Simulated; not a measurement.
# F on Pd(100): change of the work function, part 2 of 5

Aim: the work function of Pd(100) at several coverages of F (top site), and the dipole that each adsorbate carries.

Plane-wave DFT, PBE-D3(BJ), built-in PAW (the session's first sound run).

So far, work function, upper face (eV): step 2 (the clean slab) 5.09.

## (3) Adsorbate added, k-mesh 4×4×1, coverage 0.111 ML

System of this step: Pd36F (F/Pd(100)). The cell holds 37 atoms: 36 Pd and 1 F. Cell: a = 8.252 Å, b = 8.252 Å, c = 25.814 Å, α = 90.0°, β = 90.0°, γ = 90.0°. Vacuum lies along c.

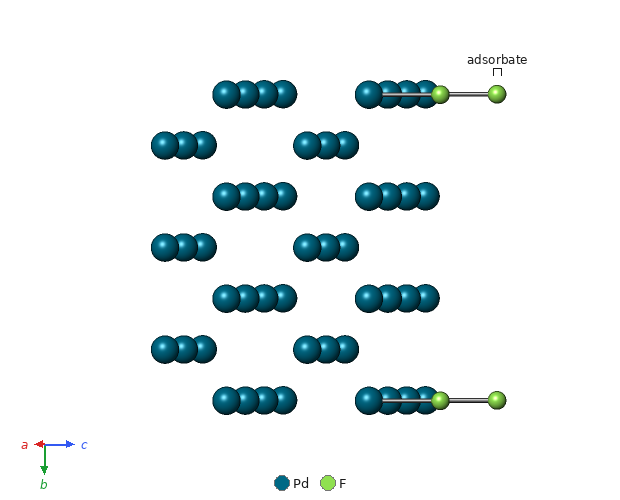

The cell of this step (palladium blue, fluorine green). Some periodic images of atoms are drawn too.

The clean slab as it ended is repeated in the plane and the adsorbate is set on one face; the cell's size fixes the coverage, and the k-mesh shrinks with it to keep the sampling density about even. Adsorbate and upper layers relax, since the dipole depends on the height.

input.yaml

```yaml
crystal:
  lattice:
    - [8.2519361364, 0.0, 0.0]
    - [0.0, 8.2519361364, 0.0]
    - [0.0, 0.0, 25.8135335588]
  atoms:
    - { symbol: Pd, position: [0.1666666667, 0.1666666667, 0.3486543204] }
    - { symbol: Pd, position: [0.0, 0.0, 0.4240023929] }
    - { symbol: Pd, position: [0.1666666667, 0.1666666667, 0.4998111788] }
    - { symbol: Pd, position: [0.0, 0.0, 0.5754165165] }
    - { symbol: Pd, position: [0.1666666667, 0.5, 0.3486543204] }
    - { symbol: Pd, position: [0.0, 0.3333333333, 0.4240023929] }
    - { symbol: Pd, position: [0.1666666667, 0.5, 0.4998111788] }
    - { symbol: Pd, position: [0.0, 0.3333333333, 0.5754165165] }
    - { symbol: Pd, position: [0.1666666667, 0.8333333333, 0.3486543204] }
    - { symbol: Pd, position: [0.0, 0.6666666667, 0.4240023929] }
    - { symbol: Pd, position: [0.1666666667, 0.8333333333, 0.4998111788] }
    - { symbol: Pd, position: [0.0, 0.6666666667, 0.5754165165] }
    - { symbol: Pd, position: [0.5, 0.1666666667, 0.3486543204] }
    - { symbol: Pd, position: [0.3333333333, 0.0, 0.4240023929] }
    - { symbol: Pd, position: [0.5, 0.1666666667, 0.4998111788] }
    - { symbol: Pd, position: [0.3333333333, 0.0, 0.5754165165] }
    - { symbol: Pd, position: [0.5, 0.5, 0.3486543204] }
    - { symbol: Pd, position: [0.3333333333, 0.3333333333, 0.4240023929] }
    - { symbol: Pd, position: [0.5, 0.5, 0.4998111788] }
    - { symbol: Pd, position: [0.3333333333, 0.3333333333, 0.5754165165] }
    - { symbol: Pd, position: [0.5, 0.8333333333, 0.3486543204] }
    - { symbol: Pd, position: [0.3333333333, 0.6666666667, 0.4240023929] }
    - { symbol: Pd, position: [0.5, 0.8333333333, 0.4998111788] }
    - { symbol: Pd, position: [0.3333333333, 0.6666666667, 0.5754165165] }
    - { symbol: Pd, position: [0.8333333333, 0.1666666667, 0.3486543204] }
    - { symbol: Pd, position: [0.6666666667, 0.0, 0.4240023929] }
    - { symbol: Pd, position: [0.8333333333, 0.1666666667, 0.4998111788] }
    - { symbol: Pd, position: [0.6666666667, 0.0, 0.5754165165] }
    - { symbol: Pd, position: [0.8333333333, 0.5, 0.3486543204] }
    - { symbol: Pd, position: [0.6666666667, 0.3333333333, 0.4240023929] }
    - { symbol: Pd, position: [0.8333333333, 0.5, 0.4998111788] }
    - { symbol: Pd, position: [0.6666666667, 0.3333333333, 0.5754165165] }
    - { symbol: Pd, position: [0.8333333333, 0.8333333333, 0.3486543204] }
    - { symbol: Pd, position: [0.6666666667, 0.6666666667, 0.4240023929] }
    - { symbol: Pd, position: [0.8333333333, 0.8333333333, 0.4998111788] }
    - { symbol: Pd, position: [0.6666666667, 0.6666666667, 0.5754165165] }
    - { symbol: F, position: [0.0, 0.0, 0.6513456796] }
kpoints:
  mp_grid: { grid: [4, 4, 1] }
hamiltonian:
  xc: pbe
  dispersion: d3bj
scf:
  occupations: { method: fermi_dirac, width: 0.1 }
  convergence: { dr2_threshold: 1.0e-08 }
efield:
  axis: 3
  dipole_correction: true
  ramp_position: 0.97
  ramp_width: 0.06
relax:
  f_tol: 0.02
  max_steps: 60
  constraints:
    - { sites: [0, 1, 4, 5, 8, 9, 12, 13, 16, 17, 20, 21, 24, 25, 28, 29, 32, 33] }
output:
  bader: true
  write_potential: true
  write_density: true
  volumetric_format: npy
```

On the command line:

```bash
> dft run input.yaml --threads 4 --pin off --max-ram 12288MiB --backend cpu --events-out ev --progress --plain --runs-dir out
```

Numbers of over 12 decimals in the logs are rounded to 6 here.

Output:

```text
[...]
Crystal: 37 atoms, lattice volume = 1757.758 Å³
Basis set: ecut = 420 eV, 34447 PW (Γ), exchange–correlation on 120×120×360 points (8 copies of the dense FFT grid, shifted against one another)
Bands: 393, of which v1, the nominal top of the filled ones, is band 328 counted from 1 (327 counted from 0)
Symmetry: 8 space group operations
[...]
k-points: 6 of 16
[...]
SCF iter   1: F=—  HF=-251835.644998 eV  |F-HF|=—  |Δ(HF+E_count)|=         —  Δρ=7.81e-3  dr2=5.26e0  ethr=1.77e-3  p=-0.290 e·Å  D=-2.99e-2 V/Å  ΔV_dip=0.77 eV  dr2_dipole=8.65e-2  V_vac-E_F(+/−)=5.61/4.83 eV  ⟨swp⟩=7.3  Hψ=10359  notcnv=0  defer=80
[...]
SCF iter  14: F=-251835.418816 eV  HF=-251835.418816 eV  |F-HF|=2.94e-8  |Δ(HF+E_count)|=   6.37e-8  Δρ=3.55e-7  dr2=4.22e-9  ethr=1.53e-12  p=-0.298 e·Å  D=-3.06e-2 V/Å  ΔV_dip=0.79 eV  dr2_dipole=2.75e-11  V_vac-E_F(+/−)=5.88/5.09 eV  ⟨swp⟩=7.3  Hψ=15131  notcnv=0
SCF 1 converged in 14 iterations: F = -251835.418816 eV  dr2 = 4.22e-9
[...]
relax step   1: F+E_penalty+E_count = -251835.41881554 eV  Δ(F+E_penalty+E_count) = +0.000e0 eV  max|allowed force component| = 1.948e-1 eV/Å  Δτ_max = 0.0000 Å  (14 SCF iters, accepted)
[...]
SCF iter  12: F=-251835.432169 eV  HF=-251835.432169 eV  |F-HF|=3.56e-8  |Δ(HF+E_count)|=   3.19e-8  Δρ=3.52e-7  dr2=5.25e-9  ethr=1.53e-12  p=-0.322 e·Å  D=-3.31e-2 V/Å  ΔV_dip=0.85 eV  dr2_dipole=3.53e-12  V_vac-E_F(+/−)=5.95/5.09 eV  ⟨swp⟩=8.0  Hψ=13837  notcnv=0
SCF 2 converged in 12 iterations: F = -251835.432169 eV  dr2 = 5.25e-9
relax step   2: F+E_penalty+E_count = -251835.43216886 eV  Δ(F+E_penalty+E_count) = -1.335e-2 eV  max|allowed force component| = 6.091e-2 eV/Å  Δτ_max = 0.0673 Å  (12 SCF iters, accepted)
SCF iter   1: F=—  HF=-251835.433628 eV  |F-HF|=—  |Δ(HF+E_count)|=         —  Δρ=2.90e-4  dr2=1.99e-3  ethr=2.03e-6  p=-0.322 e·Å  D=-3.31e-2 V/Å  ΔV_dip=0.85 eV  dr2_dipole=7.76e-5  V_vac-E_F(+/−)=5.95/5.09 eV  ⟨swp⟩=3.3  Hψ=4445  notcnv=0  defer=198
[...]
SCF iter   9: F=-251835.432969 eV  HF=-251835.432969 eV  |F-HF|=1.01e-7  |Δ(HF+E_count)|=   2.76e-7  Δρ=5.22e-7  dr2=9.09e-9  ethr=1.53e-12  p=-0.320 e·Å  D=-3.29e-2 V/Å  ΔV_dip=0.85 eV  dr2_dipole=2.03e-12  V_vac-E_F(+/−)=5.94/5.09 eV  ⟨swp⟩=7.8  Hψ=15334  notcnv=0
SCF 3 converged in 9 iterations: F = -251835.432969 eV  dr2 = 9.09e-9
relax step   3: F+E_penalty+E_count = -251835.43296937 eV  Δ(F+E_penalty+E_count) = -8.005e-4 eV  max|allowed force component| = 3.256e-2 eV/Å  Δτ_max = 0.0051 Å  (9 SCF iters, accepted)
SCF iter   1: F=—  HF=-251835.433471 eV  |F-HF|=—  |Δ(HF+E_count)|=         —  Δρ=9.58e-5  dr2=2.89e-4  ethr=9.96e-8  p=-0.320 e·Å  D=-3.29e-2 V/Å  ΔV_dip=0.85 eV  dr2_dipole=4.46e-5  V_vac-E_F(+/−)=5.94/5.09 eV  ⟨swp⟩=3.5  Hψ=4928  notcnv=0  defer=199
[...]
SCF iter   8: F=-251835.433010 eV  HF=-251835.433010 eV  |F-HF|=3.59e-8  |Δ(HF+E_count)|=   4.28e-8  Δρ=2.28e-7  dr2=1.73e-9  ethr=1.53e-12  p=-0.318 e·Å  D=-3.28e-2 V/Å  ΔV_dip=0.85 eV  dr2_dipole=2.31e-11  V_vac-E_F(+/−)=5.94/5.09 eV  ⟨swp⟩=8.2  Hψ=13940  notcnv=0
SCF 4 converged in 8 iterations: F = -251835.433010 eV  dr2 = 1.73e-9
relax step   4: F+E_penalty+E_count = -251835.43301035 eV  Δ(F+E_penalty+E_count) = -4.099e-5 eV  max|allowed force component| = 3.243e-3 eV/Å  Δτ_max = 0.0018 Å  (8 SCF iters, accepted)
NSCF: frozen V_eff on 6 k-points
the search or the solves at the SCF's close seem to have found levels that the self-consistency loop had missed (the run counts 5). By its estimate they hold under 1e-12 electrons; where the run keeps them, the occupations were computed again with them
[...]
SCF converged after 8 iterations
Free energy (F): -251835.433010 eV
[...]
Internal energy: -251833.100631 eV  (E = F + TS)
E sigma→0 (E₀):  -251834.266820 eV
Entropy (-TS):   -2.332380 eV (-63.037 meV/atom)
Fermi energy:    2.191335 eV
Dipole field:    D = -0.032776 V/Å  (p = -0.318389 e·Å, saw-weighted, corrected)
Work function:   Φ+ = 5.9372 eV   Φ− = 5.0911 eV
[...]
--- Forces (eV/Å), atoms counted from 1 ---
  atom   1  Pd    -0.00248813    -0.00248813    -0.02081925
  atom   2  Pd    -0.00000000     0.00000000    -0.00724112
  atom   3  Pd     0.00001243     0.00001243    -0.00001471
  atom   4  Pd    -0.00000000     0.00000000    -0.00300865
  atom   5  Pd    -0.00514936     0.00000000    -0.02856587
  atom   6  Pd     0.00000000    -0.04503783     0.05213096
  atom   7  Pd    -0.00005788     0.00000000     0.00003346
  atom   8  Pd     0.00000000    -0.00014176    -0.00007093
  atom   9  Pd    -0.00248813     0.00248813    -0.02081925
  atom  10  Pd     0.00000000     0.04503783     0.05213096
  atom  11  Pd     0.00001243    -0.00001243    -0.00001471
  atom  12  Pd     0.00000000     0.00014176    -0.00007093
  atom  13  Pd     0.00000000    -0.00514936    -0.02856587
  atom  14  Pd    -0.04503783     0.00000000     0.05213096
  atom  15  Pd     0.00000000    -0.00005788     0.00003346
  atom  16  Pd    -0.00014176     0.00000000    -0.00007093
  atom  17  Pd     0.00000000     0.00000000    -0.04074156
  atom  18  Pd    -0.01630349    -0.01630349     0.00915311
  atom  19  Pd     0.00000000     0.00000000     0.00005732
  atom  20  Pd    -0.00024866    -0.00024866     0.00007396
  atom  21  Pd     0.00000000     0.00514936    -0.02856587
  atom  22  Pd    -0.01630349     0.01630349     0.00915311
  atom  23  Pd     0.00000000     0.00005788     0.00003346
  atom  24  Pd    -0.00024866     0.00024866     0.00007396
  atom  25  Pd     0.00248813    -0.00248813    -0.02081925
  atom  26  Pd     0.04503783     0.00000000     0.05213096
  atom  27  Pd    -0.00001243     0.00001243    -0.00001471
  atom  28  Pd     0.00014176     0.00000000    -0.00007093
  atom  29  Pd     0.00514936     0.00000000    -0.02856587
  atom  30  Pd     0.01630349    -0.01630349     0.00915311
  atom  31  Pd     0.00005788     0.00000000     0.00003346
  atom  32  Pd     0.00024866    -0.00024866     0.00007396
  atom  33  Pd     0.00248813     0.00248813    -0.02081925
  atom  34  Pd     0.01630349     0.01630349     0.00915311
  atom  35  Pd    -0.00001243    -0.00001243    -0.00001471
  atom  36  Pd     0.00024866     0.00024866     0.00007396
  atom  37  F      0.00000000     0.00000000     0.00324345
  max |Σ_I F_I| component: 7.69e-6 eV/Å
--- Band table (eV; the first three rows and the last of 6) ---
  k-point 0: bands = [... 324 lower, 2.0736, 2.0736, 2.0791, 2.1335, 2.1461, 2.1461, 2.1714, 2.1764, ... 61 higher]
  k-point 1: bands = [... 324 lower, 2.1013, 2.1107, 2.1152, 2.1199, 2.1418, 2.1535, 2.2075, 2.2298, ... 61 higher]
  k-point 2: bands = [... 324 lower, 2.0864, 2.0929, 2.1516, 2.1574, 2.1684, 2.1728, 2.3035, 2.3136, ... 61 higher]
  k-point 5: bands = [... 324 lower, 2.1414, 2.1472, 2.1472, 2.2323, 2.2323, 2.2447, 2.2489, 2.4826, ... 61 higher]
--- Relaxed structure (4 steps of the walk, 4 accepted, 0 SCFs on fresh bases) ---
  F+E_penalty+E_count = -251835.43301035 eV   max|allowed force component| = 3.243e-3 eV/Å
  atoms:
    - { symbol: Pd, position: [0.1666666667, 0.1666666667, 0.3486543204] }
    - { symbol: Pd, position: [0.0, 0.0, 0.4240023929] }
    - { symbol: Pd, position: [0.165856, 0.165856, 0.499916] }
    - { symbol: Pd, position: [0, 0.0, 0.577924] }
    - { symbol: Pd, position: [0.1666666667, 0.5, 0.3486543204] }
    - { symbol: Pd, position: [0.0, 0.3333333333, 0.4240023929] }
    - { symbol: Pd, position: [0.166625, 0.5, 0.499287] }
    - { symbol: Pd, position: [0, 0.334639, 0.574934] }
    - { symbol: Pd, position: [0.1666666667, 0.8333333333, 0.3486543204] }
    - { symbol: Pd, position: [0.0, 0.6666666667, 0.4240023929] }
    - { symbol: Pd, position: [0.165856, 0.834144, 0.499916] }
    - { symbol: Pd, position: [0, 0.665361, 0.574934] }
    - { symbol: Pd, position: [0.5, 0.1666666667, 0.3486543204] }
    - { symbol: Pd, position: [0.3333333333, 0.0, 0.4240023929] }
    - { symbol: Pd, position: [0.5, 0.166625, 0.499287] }
    - { symbol: Pd, position: [0.334639, 0.0, 0.574934] }
    - { symbol: Pd, position: [0.5, 0.5, 0.3486543204] }
    - { symbol: Pd, position: [0.3333333333, 0.3333333333, 0.4240023929] }
    - { symbol: Pd, position: [0.5, 0.5, 0.499300] }
    - { symbol: Pd, position: [0.333987, 0.333987, 0.574891] }
    - { symbol: Pd, position: [0.5, 0.8333333333, 0.3486543204] }
    - { symbol: Pd, position: [0.3333333333, 0.6666666667, 0.4240023929] }
    - { symbol: Pd, position: [0.5, 0.833375, 0.499287] }
    - { symbol: Pd, position: [0.333987, 0.666013, 0.574891] }
    - { symbol: Pd, position: [0.8333333333, 0.1666666667, 0.3486543204] }
    - { symbol: Pd, position: [0.6666666667, 0.0, 0.4240023929] }
    - { symbol: Pd, position: [0.834144, 0.165856, 0.499916] }
    - { symbol: Pd, position: [0.665361, 0.0, 0.574934] }
    - { symbol: Pd, position: [0.8333333333, 0.5, 0.3486543204] }
    - { symbol: Pd, position: [0.6666666667, 0.3333333333, 0.4240023929] }
    - { symbol: Pd, position: [0.833375, 0.5, 0.499287] }
    - { symbol: Pd, position: [0.666013, 0.333987, 0.574891] }
    - { symbol: Pd, position: [0.8333333333, 0.8333333333, 0.3486543204] }
    - { symbol: Pd, position: [0.6666666667, 0.6666666667, 0.4240023929] }
    - { symbol: Pd, position: [0.834144, 0.834144, 0.499916] }
    - { symbol: Pd, position: [0.666013, 0.666013, 0.574891] }
    - { symbol: F, position: [0, 0.0, 0.653814] }
--- Bader charges: 37 sites ---
  site symbol  charge [e]  shift [e]
     0     Pd     -0.0308     0.0000
     1     Pd      0.0288     0.0000
     2     Pd      0.0217     0.0000
     3     Pd      0.2785     0.0010
     4     Pd     -0.0313     0.0000
     5     Pd      0.0318     0.0000
     6     Pd      0.0312     0.0000
     7     Pd      0.0237     0.0000
     8     Pd     -0.0308     0.0000
     9     Pd      0.0318     0.0000
    10     Pd      0.0217     0.0000
    11     Pd      0.0237     0.0000
    12     Pd     -0.0313     0.0000
    13     Pd      0.0318     0.0000
    14     Pd      0.0312     0.0000
    15     Pd      0.0237     0.0000
    16     Pd     -0.0233     0.0000
    17     Pd      0.0296     0.0000
    18     Pd      0.0342     0.0000
    19     Pd     -0.0113     0.0000
    20     Pd     -0.0313     0.0000
    21     Pd      0.0296     0.0000
    22     Pd      0.0312     0.0000
    23     Pd     -0.0113     0.0000
    24     Pd     -0.0308     0.0000
    25     Pd      0.0318     0.0000
    26     Pd      0.0217     0.0000
    27     Pd      0.0237     0.0000
    28     Pd     -0.0313     0.0000
    29     Pd      0.0296     0.0000
    30     Pd      0.0312     0.0000
    31     Pd     -0.0113     0.0000
    32     Pd     -0.0308     0.0000
    33     Pd      0.0296     0.0000
    34     Pd      0.0217     0.0000
    35     Pd     -0.0113     0.0000
    36      F     -0.5761     0.0010
  estimated error of the sums over rays = 3.0e-4 e
```

It took 14 min on 4 threads of Arm Neoverse V1, shared host; peak memory 9.7 GiB.

This run has no spin polarisation although its electron count is odd.

The steps of the relaxation:

```csv
step,energy less that of the first step (eV),largest force component (eV/Å)
1,0.0000,0.1948
2,-0.0134,0.0609
3,-0.0142,0.0326
4,-0.0142,0.0032
```

The run keeps the 8 symmetry operations that it works with, so distortions that break them were not tested.

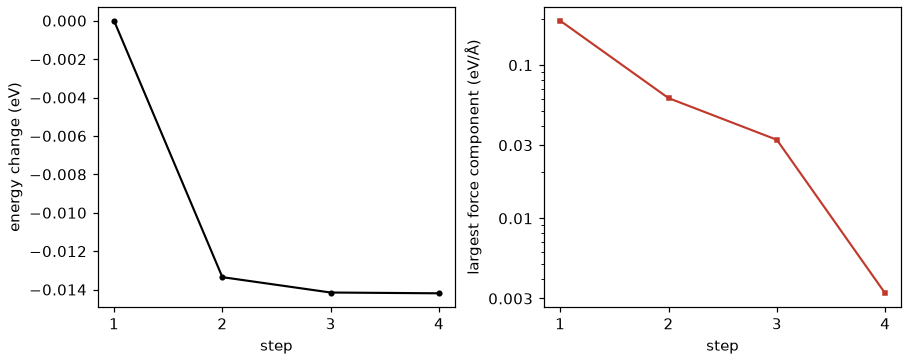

Energy and largest force along the relaxation.

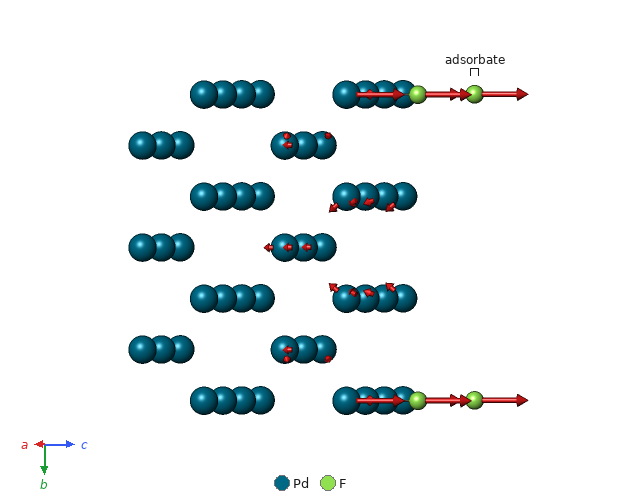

Displacements in the relaxation, exaggerated; the longest in the cell stands for 0.06 Å. Some periodic images of atoms are drawn too.

The atoms that moved most (Å):

```csv
atom,dx,dy,dz,length
Pd4,0.000,0.000,0.065,0.065
F37,0.000,0.000,0.064,0.064
Pd16,0.011,0.000,-0.012,0.016
Pd8,0.000,0.011,-0.012,0.016
Pd28,-0.011,0.000,-0.012,0.016
Pd12,0.000,-0.011,-0.012,0.016
Pd20,0.005,0.005,-0.014,0.016
Pd24,0.005,-0.005,-0.014,0.016
```

Final coordinates:

```cif
data_structure
_symmetry_space_group_name_H-M 'P 1'
_symmetry_Int_Tables_number 1
_cell_length_a 8.2519
_cell_length_b 8.2519
_cell_length_c 25.8135
_cell_angle_alpha 90.000
_cell_angle_beta 90.000
_cell_angle_gamma 90.000
_cell_volume 1757.76
loop_
_atom_site_label
_atom_site_type_symbol
_atom_site_fract_x
_atom_site_fract_y
_atom_site_fract_z
_atom_site_occupancy
Pd1 Pd 0.16667 0.16667 0.34865 1
Pd2 Pd 0.00000 0.00000 0.42400 1
Pd3 Pd 0.16586 0.16586 0.49992 1
Pd4 Pd 0.00000 0.00000 0.57792 1
Pd5 Pd 0.16667 0.50000 0.34865 1
Pd6 Pd 0.00000 0.33333 0.42400 1
Pd7 Pd 0.16663 0.50000 0.49929 1
Pd8 Pd 0.00000 0.33464 0.57493 1
Pd9 Pd 0.16667 0.83333 0.34865 1
Pd10 Pd 0.00000 0.66667 0.42400 1
Pd11 Pd 0.16586 0.83414 0.49992 1
Pd12 Pd 0.00000 0.66536 0.57493 1
Pd13 Pd 0.50000 0.16667 0.34865 1
Pd14 Pd 0.33333 0.00000 0.42400 1
Pd15 Pd 0.50000 0.16663 0.49929 1
Pd16 Pd 0.33464 0.00000 0.57493 1
Pd17 Pd 0.50000 0.50000 0.34865 1
Pd18 Pd 0.33333 0.33333 0.42400 1
Pd19 Pd 0.50000 0.50000 0.49930 1
Pd20 Pd 0.33399 0.33399 0.57489 1
Pd21 Pd 0.50000 0.83333 0.34865 1
Pd22 Pd 0.33333 0.66667 0.42400 1
Pd23 Pd 0.50000 0.83337 0.49929 1
Pd24 Pd 0.33399 0.66601 0.57489 1
Pd25 Pd 0.83333 0.16667 0.34865 1
Pd26 Pd 0.66667 0.00000 0.42400 1
Pd27 Pd 0.83414 0.16586 0.49992 1
Pd28 Pd 0.66536 0.00000 0.57493 1
Pd29 Pd 0.83333 0.50000 0.34865 1
Pd30 Pd 0.66667 0.33333 0.42400 1
Pd31 Pd 0.83337 0.50000 0.49929 1
Pd32 Pd 0.66601 0.33399 0.57489 1
Pd33 Pd 0.83333 0.83333 0.34865 1
Pd34 Pd 0.66667 0.66667 0.42400 1
Pd35 Pd 0.83414 0.83414 0.49992 1
Pd36 Pd 0.66601 0.66601 0.57489 1
F37 F 0.00000 0.00000 0.65381 1
```

This step gave:

- energy at zero smearing: -251834.2668 eV
- work function, upper face: 5.937 eV
- work function, lower face: 5.091 eV
- dipole along the normal: -0.3184 e·Å
- step between the vacuum levels: 0.8461 eV

Running mean over 1.945 Å of the planar mean; the ramp of the sawtooth is left out. The electron's electrostatic potential energy less the Fermi level by z:

```csv
z (Å),electron's electrostatic potential energy less the Fermi level (eV)
4,5.09
6,5.05
8,-1.68
10,-8.47
12,-8.59
14,-8.40
16,-0.229
18,5.72
20,5.94
22,5.94
```

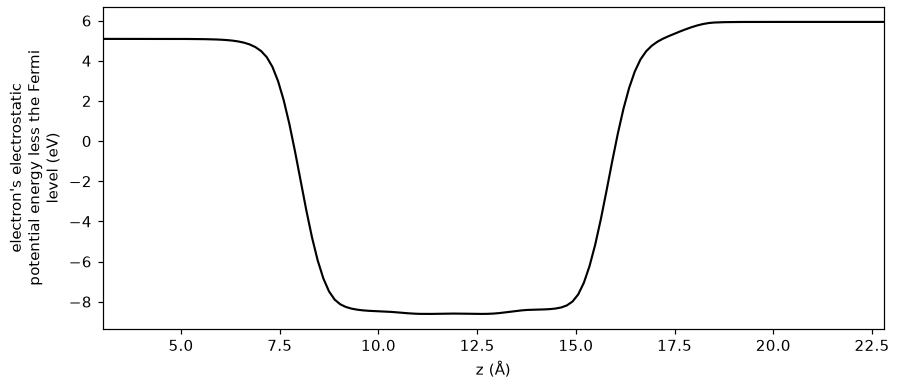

Electron's electrostatic potential energy less the Fermi level against z.

The relaxation took 4 steps and lowered the energy by 0.014 eV; the largest force on the free atoms ends at 0.0032 eV/Å.

The covered face has 5.94 eV, +0.84 eV against the clean one; the bare back face has moved by -0.00 eV, a measure of how thin the slab is.

[end of part 2 of 5]

[Logs are printed without paths, hosts, clocks, repeated set-up lines and the standing remarks that a program may print on its own settings, such as how far it seeks lower states.]

[Hosts, paths, dates, database ids (printed as entryN), source tags and the programs' standing remarks are cut or masked in the printed files.]

[Maps of the electrostatic potential energy from the program leave out the sawtooth potential of an applied field or a dipole correction, so their vacuum need not be flat; planar profiles and work functions include it.]
